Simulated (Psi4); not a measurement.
# CH₅AlO: single-point calculation

- system: CH₅AlO, SMILES [CH3][AlH][OH]
- method: B3LYP/6-31G*, RKS (Psi4 1.11)

The geometry comes from this level: PBE0-D4/def2-TZVP.

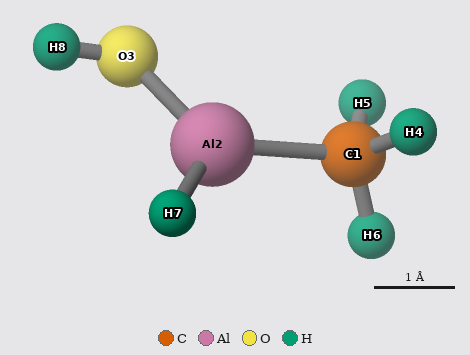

The structure (ball-and-stick view, seen at a tilt; atoms are numbered from 1 in the order of the input). Sticks mark near contacts.

## Input file (calc.in)
```
memory 1.6 GB

molecule geom {
  0 1
  C     -1.47001795     1.85608900    -0.13398158
  Al     1.09547423    -0.74493004    -0.45334530
  O      1.02914485    -3.16793688     1.65691187
  H     -0.61434996     3.69346971     0.28213611
  H     -2.81833754     1.42749911     1.36872863
  H     -2.52410718     2.08814737    -1.89879681
  H      3.24428181    -0.74549696    -2.55150821
  H      2.23214450    -4.51474468     1.62421960
  units au
  symmetry c1
}

set basis 6-31G*
set reference rks
set puream true
set scf_type pk
set dft_radial_points 99
set dft_spherical_points 590

e_tot, wfn = energy('b3lyp', return_wfn=True)
```

Run as:
```bash
psi4 -i calc.in -o calc.out -n 1
```

## Output
```
Psi4 1.11 release

   => Loading Basis Set <=

    Name: 6-31G*
    Role: ORBITAL
    Keyword: BASIS

         ---------------------------------------------------------
                                   SCF
                              RKS Reference
                        1 Threads,   1525 MiB Core
         ---------------------------------------------------------

  ==> Geometry <==

    Molecular point group: c1
    Full point group: C1

    Geometry (in Bohr), charge = 0, multiplicity = 1:

       Center              X                  Y                   Z               Mass
    ------------   -----------------  -----------------  -----------------  -----------------
         C           -1.934802632069     2.631438455022    -0.325232164545    12.000000000000
         AL           0.630689547931     0.030419415022    -0.644595884545    26.981538530000
         O            0.564360167931    -2.392587424978     1.465661285455    15.994914619570
         H           -1.079134642069     4.468819165022     0.090885525455     1.007825032230
         H           -3.283122222069     2.202848565022     1.177478045455     1.007825032230
         H           -2.988891862069     2.863496825022    -2.090047394545     1.007825032230
         H            2.779497127931     0.029852495022    -2.742758794545     1.007825032230
         H            1.767359817931    -3.739395224978     1.432969015455     1.007825032230

  Running in c1 symmetry.

  Rotational constants: A =      0.82935  B =      0.19418  C =      0.16203 [cm^-1]
  Rotational constants: A =  24863.42606  B =   5821.29661  C =   4857.40620 [MHz]
  Nuclear repulsion =   98.976519610914892

  Charge       = 0
  Multiplicity = 1
  Electrons    = 32
  Nalpha       = 16
  Nbeta        = 16

  ==> Algorithm <==

  SCF Algorithm Type is PK.
  DIIS enabled.
  MOM disabled.
  Fractional occupation disabled.
  Guess Type is SAD.
  Energy threshold   = 1.00e-06
  Density threshold  = 1.00e-06
  Integral threshold = 1.00e-12

  ==> Primary Basis <==

  Basis Set: 6-31G*
    Blend: 6-31G*
    Number of shells: 30
    Number of basis functions: 56
    Number of Cartesian functions: 59
    Spherical Harmonics?: true
    Max angular momentum: 2

  ==> DFT Potential <==

   => LibXC <=

    Version 7.1.2

   => Composite Functional: B3LYP <=

    B3LYP Hyb-GGA Exchange-Correlation Functional

    Deriv               =              1
    GGA                 =           TRUE
    Meta                =          FALSE

    Exchange Hybrid     =           TRUE
    MP2 Hybrid          =          FALSE

   => Exchange Functionals <=

    0.0800   Slater exchange
    0.7200         Becke 88

   => Exact (HF) Exchange <=

    0.2000               HF

   => Correlation Functionals <=

    0.1900   Vosko, Wilk & Nusair (VWN5_RPA)
    0.8100   Lee, Yang & Parr

   => LibXC Density Thresholds  <==

    XC_HYB_GGA_XC_B3LYP:  1.00E-15

   => Molecular Quadrature <=

    Radial Scheme          =       TREUTLER
    Pruning Scheme         =           NONE
    Nuclear Scheme         =       TREUTLER

    Blocking Scheme        =         OCTREE
    BS radius alpha        =              1
    Pruning alpha          =              1
    Radial Points          =             99
    Spherical Points       =            590
    Total Points           =         446319
    Total Blocks           =           3180
    Max Points             =            256
    Max Functions          =             56
    Weights Tolerance      =       1.00E-15

  ==> Integral Setup <==

  Using in-core PK algorithm.
   Calculation information:
      Number of atoms:                   8
      Number of AO shells:              30
      Number of primitives:             77
      Number of atomic orbitals:        59
      Number of basis functions:        56

      Integral cutoff                 1.00e-12
      Number of threads:                 1

  Performing in-core PK
  Using 2548812 doubles for integral storage.
  We computed 102502 shell quartets total.
  Whereas there are 108345 unique shell quartets.

  ==> DiskJK: Disk-Based J/K Matrices <==

    J tasked:                  Yes
    K tasked:                  Yes
    wK tasked:                  No
    Memory [MiB]:              533
    Schwarz Cutoff:          1E-12

  Cached 100.0% of DFT collocation blocks in 0.596 [GiB].

  Minimum eigenvalue in the overlap matrix is 1.7897461217E-02.
  Reciprocal condition number of the overlap matrix is 3.7614670553E-03.
    Using symmetric orthogonalization.

  ==> Pre-Iterations <==

  SCF Guess: Superposition of Atomic Densities via on-the-fly atomic UHF (no occupation information).

   -------------------------
    Irrep   Nso     Nmo
   -------------------------
     A         56      56
   -------------------------
    Total      56      56
   -------------------------

  ==> Iterations <==

                        Total Energy        Delta E     RMS |[F,P]|

   @RKS iter SAD:  -358.03205107398486   -3.58032e+02   0.00000e+00
   @RKS iter   1:  -358.38880531712226   -3.56754e-01   1.73868e-02 ADIIS/DIIS
   @RKS iter   2:  -357.50656576517912    8.82240e-01   2.93200e-02 ADIIS/DIIS
   @RKS iter   3:  -358.77690141001375   -1.27034e+00   4.79140e-03 ADIIS/DIIS
   @RKS iter   4:  -358.80940837012480   -3.25070e-02   1.95855e-03 ADIIS/DIIS
   @RKS iter   5:  -358.81533278731570   -5.92442e-03   2.02407e-04 ADIIS/DIIS
   @RKS iter   6:  -358.81542239502227   -8.96077e-05   3.64251e-05 DIIS
   @RKS iter   7:  -358.81542426941087   -1.87439e-06   5.13732e-06 DIIS
   @RKS iter   8:  -358.81542432131414   -5.19033e-08   7.72862e-07 DIIS
  Energy and wave function converged.

  ==> Post-Iterations <==

   Electrons on quadrature grid:
      Ntotal   =   31.9999998205 ; deviation = -1.795e-07

    Orbital Energies [Eh]
    ---------------------

    Doubly Occupied:

       1A    -56.020400     2A    -19.119144     3A    -10.145240
       4A     -4.119329     5A     -2.676414     6A     -2.670377
       7A     -2.668073     8A     -0.963732     9A     -0.673987
      10A     -0.491766    11A     -0.392803    12A     -0.389901
      13A     -0.370010    14A     -0.315708    15A     -0.310658
      16A     -0.277928

    Virtual:

      17A     -0.017073    18A      0.018390    19A      0.042805
      20A      0.110184    21A      0.140230    22A      0.145634
      23A      0.152890    24A      0.175154    25A      0.228646
      26A      0.229542    27A      0.305540    28A      0.342189
      29A      0.458310    30A      0.524302    31A      0.527795
      32A      0.592288    33A      0.659604    34A      0.698659
      35A      0.746285    36A      0.860535    37A      0.890071
      38A      0.898500    39A      0.913961    40A      0.981348
      41A      1.020871    42A      1.036699    43A      1.106906
      44A      1.195309    45A      1.261739    46A      1.481740
      47A      1.735520    48A      1.750477    49A      1.784240
      50A      1.909860    51A      1.951815    52A      2.172057
      53A      2.267061    54A      2.270078    55A      2.471951
      56A      2.495449

    Final Occupation by Irrep:
              A
    DOCC [    16 ]
    NA   [    16 ]
    NB   [    16 ]

  @RKS Final Energy:  -358.81542432131414

   => Energetics <=

    Nuclear Repulsion Energy =             98.9765196109148917
    One-Electron Energy =                -692.3568868458166889
    Two-Electron Energy =                 262.5332694906382471
    DFT Exchange-Correlation Energy =     -27.9683265770506253
    Empirical Dispersion Energy =           0.0000000000000000
    VV10 Nonlocal Energy =                  0.0000000000000000
    Total Energy =                       -358.8154243213141399

Computation Completed

Properties will be evaluated at   0.000000,   0.000000,   0.000000 [a0]

Properties computed using the SCF density matrix

 Multipole Moments:

 ------------------------------------------------------------------------------------
     Multipole            Electronic (a.u.)      Nuclear  (a.u.)        Total (a.u.)
 ------------------------------------------------------------------------------------

 L = 1.  Multiply by 2.5417464519 to convert [e a0] to [Debye]
 Dipole X            :          1.9130733           -1.6992621            0.2138112
 Dipole Y            :         -2.9383983            2.8690056           -0.0693928
 Dipole Z            :          0.5907116           -0.7373228           -0.1466112
 Magnitude           :                                                    0.2683756

 ------------------------------------------------------------------------------------

	total time  =          8 seconds =       0.13 minutes

    Psi4 run time: 0:00:08.70
```

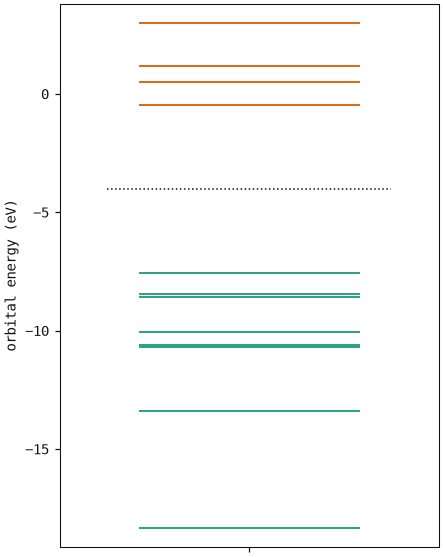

Orbital energies near the frontier; the dotted line parts filled from empty levels, and levels within 0.02 eV of each other stand side by side. Highest filled −7.56 eV, lowest empty −0.46 eV, 7.10 eV apart.

## Results in brief

- outcome: converged
- total energy: −358.815424 hartree
- basis functions: 56
- HOMO: −7.56 eV
- LUMO: −0.46 eV
- dipole moment: 0.68 D
- hardware: 1 thread of AMD EPYC (Zen 3), 12 GiB of memory available, shared host
- wall time: 11 s
- peak memory: 0.87 GiB
